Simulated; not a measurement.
**Hf(0001) with 2 thermally displaced layers, 2x2: scattering by thermal displacements**

Aim: the resistivity of Hf at 80 K from frozen thermal displacements between perfect leads. The measured value for the pure metal at this temperature is 6.75 µΩ cm (CRC Handbook of Chemistry and Physics, 84th ed., 2003, Electrical Resistivity of Pure Metals).

Main program and level: unnamed code; plane-wave DFT, PBE, PAW files; ballistic transport by layer matching (Landauer), zero bias; PAW set soft_1.

**1. Set-up**

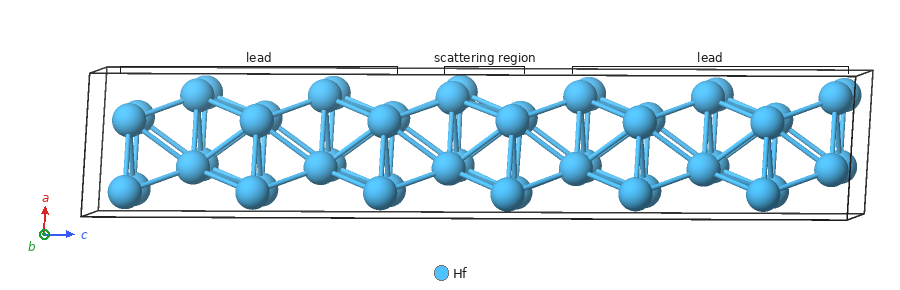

The starting structure, seen from the side, with the c axis across the page (hafnium blue).

The cell holds 48 atoms: 48 Hf. Cell: a = 6.393 Å, b = 6.393 Å, c = 30.347 Å, α = 90.0°, β = 90.0°, γ = 120.0°. It derives from Hf. Regions: lead, 40 atoms (40 Hf); scattering region, 8 atoms (8 Hf). The structure is stacked along c, and the current runs across the ab planes.

**2. With 2 displaced layers**

Each atom of 2 layers is moved at random, by amounts drawn from a normal law 0.0359 Å wide in each direction from the Debye model (252 K) at 80 K. The layers about the cell's end stay perfect and serve as the lead. Disorder leaves little or no symmetry, which makes such runs dear. Energies from -0.05 to 0.05 eV in steps of 0.05 eV are too few for the program's thermal sum, so it prints no conductance; for a metal the transmission near the Fermi level serves, at a fraction of the cost.

Contents of input.yaml:

```yaml
crystal:
  lattice:
    - [6.3934, 0.0, 0.0]
    - [-3.1967, 5.5368468166, 0.0]
    - [0.0, 0.0, 30.3468]
  atoms:
    - { symbol: Hf, position: [0.1666666667, 0.3333333333, 0.0416666667] }
    - { symbol: Hf, position: [0.1666666667, 0.8333333333, 0.0416666667] }
    - { symbol: Hf, position: [0.6666666667, 0.3333333333, 0.0416666667] }
    - { symbol: Hf, position: [0.6666666667, 0.8333333333, 0.0416666667] }
    - { symbol: Hf, position: [0.3333333333, 0.1666666667, 0.125] }
    - { symbol: Hf, position: [0.3333333333, 0.6666666667, 0.125] }
    - { symbol: Hf, position: [0.8333333333, 0.1666666667, 0.125] }
    - { symbol: Hf, position: [0.8333333333, 0.6666666667, 0.125] }
    - { symbol: Hf, position: [0.1666666667, 0.3333333333, 0.2083333333] }
    - { symbol: Hf, position: [0.1666666667, 0.8333333333, 0.2083333333] }
    - { symbol: Hf, position: [0.6666666667, 0.3333333333, 0.2083333333] }
    - { symbol: Hf, position: [0.6666666667, 0.8333333333, 0.2083333333] }
    - { symbol: Hf, position: [0.3333333333, 0.1666666667, 0.2916666667] }
    - { symbol: Hf, position: [0.3333333333, 0.6666666667, 0.2916666667] }
    - { symbol: Hf, position: [0.8333333333, 0.1666666667, 0.2916666667] }
    - { symbol: Hf, position: [0.8333333333, 0.6666666667, 0.2916666667] }
    - { symbol: Hf, position: [0.1666666667, 0.3333333333, 0.375] }
    - { symbol: Hf, position: [0.1666666667, 0.8333333333, 0.375] }
    - { symbol: Hf, position: [0.6666666667, 0.3333333333, 0.375] }
    - { symbol: Hf, position: [0.6666666667, 0.8333333333, 0.375] }
    - { symbol: Hf, position: [0.3336107636, 0.1658110234, 0.4590901492] }
    - { symbol: Hf, position: [0.3321869786, 0.6631971358, 0.4587606463] }
    - { symbol: Hf, position: [0.8437149138, 0.1728009106, 0.4575016982] }
    - { symbol: Hf, position: [0.8242167971, 0.6626297176, 0.4583821701] }
    - { symbol: Hf, position: [0.1529164377, 0.3319162196, 0.5401943184] }
    - { symbol: Hf, position: [0.1607966153, 0.8298081676, 0.5412928807] }
    - { symbol: Hf, position: [0.6723517839, 0.3400856931, 0.5415147716] }
    - { symbol: Hf, position: [0.6721772647, 0.829024867, 0.5420820617] }
    - { symbol: Hf, position: [0.3333333333, 0.1666666667, 0.625] }
    - { symbol: Hf, position: [0.3333333333, 0.6666666667, 0.625] }
    - { symbol: Hf, position: [0.8333333333, 0.1666666667, 0.625] }
    - { symbol: Hf, position: [0.8333333333, 0.6666666667, 0.625] }
    - { symbol: Hf, position: [0.1666666667, 0.3333333333, 0.7083333333] }
    - { symbol: Hf, position: [0.1666666667, 0.8333333333, 0.7083333333] }
    - { symbol: Hf, position: [0.6666666667, 0.3333333333, 0.7083333333] }
    - { symbol: Hf, position: [0.6666666667, 0.8333333333, 0.7083333333] }
    - { symbol: Hf, position: [0.3333333333, 0.1666666667, 0.7916666667] }
    - { symbol: Hf, position: [0.3333333333, 0.6666666667, 0.7916666667] }
    - { symbol: Hf, position: [0.8333333333, 0.1666666667, 0.7916666667] }
    - { symbol: Hf, position: [0.8333333333, 0.6666666667, 0.7916666667] }
    - { symbol: Hf, position: [0.1666666667, 0.3333333333, 0.875] }
    - { symbol: Hf, position: [0.1666666667, 0.8333333333, 0.875] }
    - { symbol: Hf, position: [0.6666666667, 0.3333333333, 0.875] }
    - { symbol: Hf, position: [0.6666666667, 0.8333333333, 0.875] }
    - { symbol: Hf, position: [0.3333333333, 0.1666666667, 0.9583333333] }
    - { symbol: Hf, position: [0.3333333333, 0.6666666667, 0.9583333333] }
    - { symbol: Hf, position: [0.8333333333, 0.1666666667, 0.9583333333] }
    - { symbol: Hf, position: [0.8333333333, 0.6666666667, 0.9583333333] }
kpoints:
  mp_grid: { grid: [4, 4, 1] }
hamiltonian:
  xc: pbe
  pseudopotentials: { kind: paw, paw: { folder: soft_1 } }
scf:
  occupations: { method: fermi_dirac, width: 0.1 }
output:
  transmission: { leads: [[0, 8]], kmesh: [8, 8], e_range: [-0.05, 0.05], de: 0.05 }
  write_potential: true
  write_density: true
  volumetric_format: npy
  elf: true
```

Run with:

```bash
$ dft run input.yaml --threads 4 --pin off --max-ram 15360MiB --backend cpu --events-out ev --progress --plain --runs-dir out
```

Numbers of over 12 decimals in the logs are rounded to 6 here.

Log:

```text
Engine: dft, x86_64-unknown-linux-gnu
Pseudopotentials: kind: paw
Pseudopotential: Hf, paw, valence charge 26, recommended cutoff 420 eV (normal), soft_1/Hf.paw
Functional definition: PBE
  parameter kappa = 0.804
  parameter beta = 0.066725
  exchange = pbe_x(kappa = kappa, mu = beta*pi^2/3)
  correlation = pbe_c(beta = beta)
Crystal: 48 atoms, lattice volume = 1074.255 Å³
Basis set: ecut = 420 eV, 21065 PW (Γ)
Bands: 749, of which v1, the nominal top of the filled ones, is band 624 counted from 1 (623 counted from 0)
Symmetry: 1 space group operations
Space group: P1 (ITA 1), of the structure as read, at distance tolerance 1.0e-4 Å
k-points: 10 of 16 (time reversal used)
Non-local potential: Hf, projectors of the file, l = 0: 3, l = 1: 2, l = 2: 2, l = 3: 3
PAW form: soft (Blöchl's): semilocal exchange-correlation on the pseudo side does not see the compensation charge
PAW one-centre angular grid: Hf, 590 points (default); XC on 64 Gauss nodes
Initial density: superposition of atomic densities (chi_scale 0.1, normalization cell)
Initial wavefunctions: pseudopotential atomic-orbital guess
Functional: x = pbe(κ = 0.804, μ = 0.219515), c = pbe(β = 0.066725)
SCF iter   1: F=—  HF=-754671.830569 eV  |F-HF|=—  |Δ(HF+E_count)|=         —  Δρ=3.55e-2  dr2=1.66e1  ethr=3.10e-3  ⟨swp⟩=5.8  Hψ=22216  notcnv=0  defer=155
preconditioner: auto → Kerker (q_TF=auto, 2.797 Å⁻¹)  [metal: Δε(μ)=0.031 eV  Ē_g=16.451 eV  σ=0.100 eV  W_gap=0.08  n_scr=380 (ndim 8)  ℏωp=38.5 eV  f_vac=0.000  D(μ)=32.21/eV (n_scr^D=244)]
SCF iter   2: F=—  HF=-754668.724523 eV  |F-HF|=—  |Δ(HF+E_count)|=    3.11e0  Δρ=2.28e-2  dr2=6.71e0  ethr=1.33e-3  ⟨swp⟩=3.2  Hψ=14349  notcnv=0  defer=374
SCF iter   3: F=—  HF=-754667.653815 eV  |F-HF|=—  |Δ(HF+E_count)|=    1.07e0  Δρ=9.07e-3  dr2=1.06e0  ethr=5.38e-4  ⟨swp⟩=2.0  Hψ=12504  notcnv=0  defer=374
SCF iter   4: F=—  HF=-754666.518103 eV  |F-HF|=—  |Δ(HF+E_count)|=    1.14e0  Δρ=3.18e-3  dr2=5.67e-2  ethr=8.49e-5  ⟨swp⟩=2.3  Hψ=15622  notcnv=0  defer=374
SCF iter   5: F=—  HF=-754666.547078 eV  |F-HF|=—  |Δ(HF+E_count)|=   2.90e-2  Δρ=7.20e-4  dr2=6.02e-3  ethr=4.54e-6  ⟨swp⟩=2.7  Hψ=14886  notcnv=0  defer=374
SCF iter   6: F=—  HF=-754666.550964 eV  |F-HF|=—  |Δ(HF+E_count)|=   3.89e-3  Δρ=2.04e-4  dr2=5.98e-4  ethr=4.82e-7  ⟨swp⟩=2.6  Hψ=14503  notcnv=0  defer=374
SCF iter   7: F=—  HF=-754666.550974 eV  |F-HF|=—  |Δ(HF+E_count)|=   1.02e-5  Δρ=1.15e-4  dr2=1.81e-4  ethr=4.79e-8  ⟨swp⟩=3.5  Hψ=17507  notcnv=0  defer=374
SCF iter   8: F=—  HF=-754666.550910 eV  |F-HF|=—  |Δ(HF+E_count)|=   6.47e-5  Δρ=4.02e-5  dr2=1.49e-5  ethr=1.45e-8  ⟨swp⟩=3.7  Hψ=17260  notcnv=0  defer=374
SCF iter   9: F=—  HF=-754666.551366 eV  |F-HF|=—  |Δ(HF+E_count)|=   4.57e-4  Δρ=8.11e-6  dr2=1.06e-6  ethr=1.19e-9  ⟨swp⟩=3.5  Hψ=14762  notcnv=0  defer=374
SCF iter  10: F=—  HF=-754666.551367 eV  |F-HF|=—  |Δ(HF+E_count)|=   2.13e-7  Δρ=4.44e-6  dr2=8.26e-7  ethr=8.52e-11  ⟨swp⟩=4.3  Hψ=19038  notcnv=0  defer=374
SCF iter  11: F=-754666.551366 eV  HF=-754666.551366 eV  |F-HF|=1.14e-8  |Δ(HF+E_count)|=   2.35e-7  Δρ=1.49e-6  dr2=2.67e-8  ethr=8.01e-12  ⟨swp⟩=14.6  Hψ=50830  notcnv=0
SCF 1 converged in 11 iterations: F = -754666.551366 eV  dr2 = 2.67e-8
  greatest PAW one-centre occupation: 0.999 electrons in one spin orbital (limit 2), on the Hf atom at site 28 (counted from 0), in its partial waves of l = 0
transmission: 138 of 1326 steps passed
transmission: 273 of 1326 steps passed
[...]
transmission: 1326 of 1326 steps passed
SCF converged after 11 iterations
Free energy (F): -754666.551366 eV
Harris-Foulkes:  -754666.551366 eV  (|F-HF|=1.14e-8)
Internal energy: -754665.305391 eV  (E = F + TS)
E sigma→0 (E₀):  -754665.928379 eV
Entropy (-TS):   -1.245975 eV (-25.958 meV/atom)
Fermi energy:    18.134455 eV
--- Per-component energies (eV) ---
  E_band       = -451.280972
  E_kinetic    = 19631.455676
  E_local      = -303115.997734  (includes V_loc(G=0)·N_el)
  E_nonlocal   = 2776.807848
  E_hartree    = 147635.488436
  E_xc         = -12799.050930
  E_vxc        = -12234.626961  (∫ρ·V_xc dr)
  E_paw        = -369426.354257  (= ΣΔE_a)
  E_vpaw       = -2779.883055  (= ΣTr[D̂ρ^β])
  E_aug_tail   = 0.004017  (compensation charges beyond the density's cutoff)
  E_ewald      = -239367.658448
  E_smearing   = -1.245975  (= −TS)
  E_closure    = 0.000000  (closes the sum)
  Σ components = -754666.551366   (vs F -754666.551366, Δ=0.00e0)
--- Band table (eV; the first three rows and the last of 10) ---
  k-point 0: bands = [... 620 lower, 18.8574, 18.9305, 18.9335, 18.9397, 18.9997, 19.0151, 19.0298, 19.0831, ... 121 higher]
  k-point 1: bands = [... 620 lower, 18.4352, 18.4449, 18.4481, 18.4816, 18.5096, 18.5162, 18.5227, 18.5245, ... 121 higher]
  k-point 2: bands = [... 620 lower, 17.8043, 17.8067, 17.8367, 17.8418, 18.0106, 18.0158, 18.0317, 18.0338, ... 121 higher]
  k-point 9: bands = [... 620 lower, 17.8046, 17.8147, 17.8278, 17.8343, 18.0179, 18.0249, 18.0321, 18.0351, ... 121 higher]
--- Transmission ---
  basis      : 313 plane waves across, 39 finite elements along
  points     : 34, standing for a mesh of 8 x 8
  energies   : 3 from -0.050000 to 0.050000 eV about the Fermi level, 0.050000 eV apart; the leads are filled to 0.000000 eV, and channels, transmission and decay are at 0.000000 eV
  crystal 0  : Hf8, at the sites [0, 8], period 5.0578 Å, over 25.29 Å; its Hamiltonian steps by up to 3.5 meV
    offset         : up to 0.0000 Å between an atom of the period and one for which it stands
    channels       : 2.843750e0 a spin
    conductance    : none, the energies end too early or step too widely for 300 K: set another output.transmission.e_range or a lower de, or, where they end at an eighth of basis.ecutwfc, a higher one
  junction   : crystal 0 to crystal 0, 0.70 to 25.99 Å
    transmission   : 2.768395e0 a spin
    conductance    : none, the energies end too early or step too widely for 300 K: set another output.transmission.e_range or a lower de, or, where they end at an eighth of basis.ecutwfc, a higher one
```

The job ended after 12 min (4 threads of Intel Xeon Platinum 8375C at 2.90GHz (Ice Lake), shared host; peak memory 6.9 GiB; 43 min of CPU time).

This step gave:

| Item | Value |
| --- | --- |
| free energy | -754666.5514 eV |
| energy at zero smearing | -754665.9284 eV |
| Fermi energy | 18.13 eV |
| cell area | 35.40 Å² |
| transmission per spin nearest the Fermi level | 2.768 |
| open channels per spin nearest the Fermi level | 2.844 |
| step of the lead's potential | 3.5 meV |

Per spin. Table of transmission, zone mean by energy, zero at the Fermi level:

| energy (eV) | transmission, zone mean |
| --- | --- |
| -0.0500 | 2.58 |
| 0.0000 | 2.77 |
| 0.0500 | 2.61 |

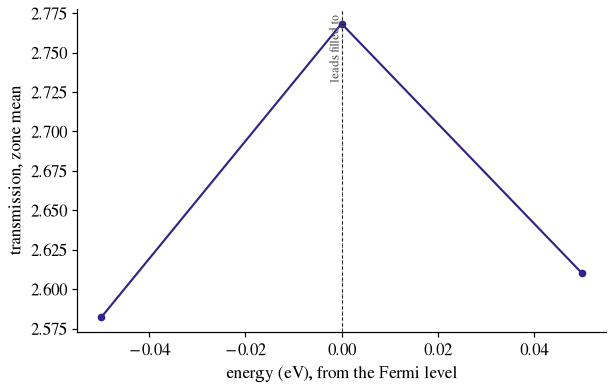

Transmission, zone mean against energy.

Per spin. Open channels, zone mean, lead against energy, zero at the Fermi level:

| energy (eV) | open channels, zone mean, lead |
| --- | --- |
| -0.0500 | 2.62 |
| 0.0000 | 2.84 |
| 0.0500 | 2.66 |

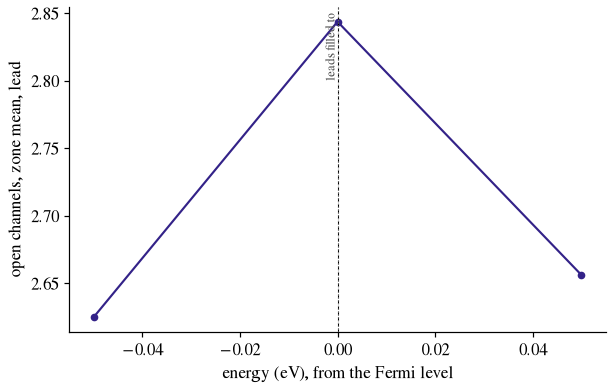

Open channels, zone mean, lead against energy.

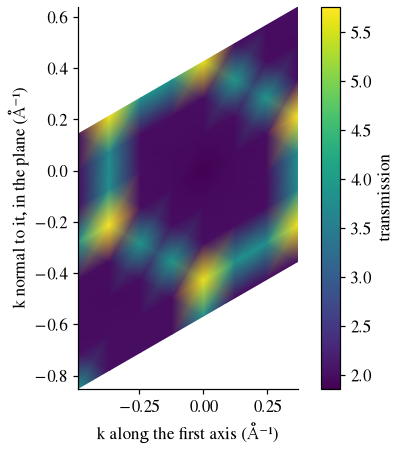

Transmission over k1 and k2. At 0.0000 eV from the Fermi level.

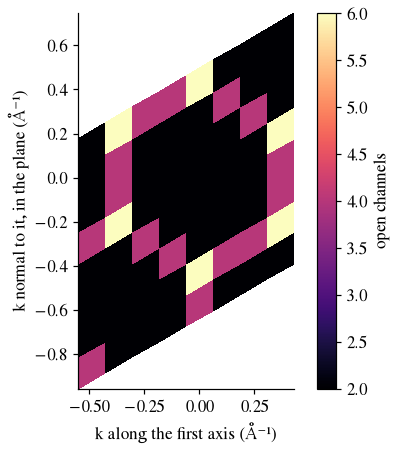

Open channels over k1 and k2. At 0.0000 eV from the Fermi level.

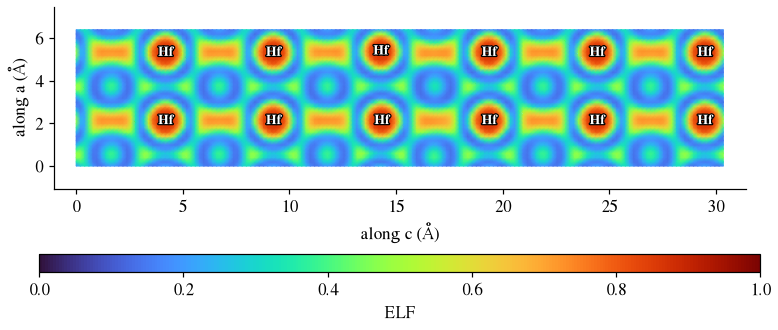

ELF in the ca plane at fractional y = 0.166, with atoms of Hf within 0.2 Å of it. It is the smooth field of the valence electrons, not physical close to the nuclei.

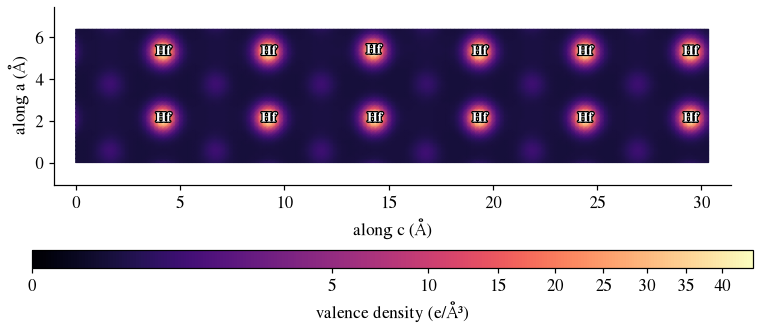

Valence density in the ca plane at fractional y = 0.166, with atoms of Hf within 0.2 Å of it. It is the smooth field of the valence electrons, not physical close to the nuclei. The colour scale is stretched toward low values.

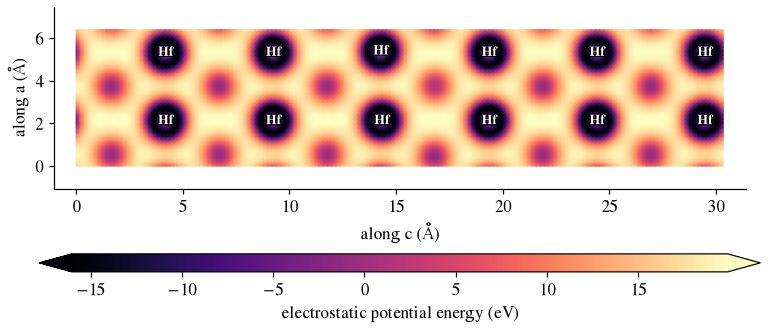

Electrostatic potential energy in the ca plane at fractional y = 0.166, with atoms of Hf within 0.2 Å of it. With pseudopotentials it is smooth inside the atoms' cores, unlike the true potential.

Over the solved energies the transmission per spin lies between 2.58 and 2.77, out of 2.71 channels of the lead on average (up to 2.84).

(Continued in part 2 of 2.)

[Logs are printed without paths, hosts, clocks, repeated set-up lines and the standing remarks that a program may print on its own settings, such as how far it seeks lower states.]

[Hosts, paths, dates, database ids (printed as entryN), source tags and the programs' standing remarks are cut or masked in the printed files.]
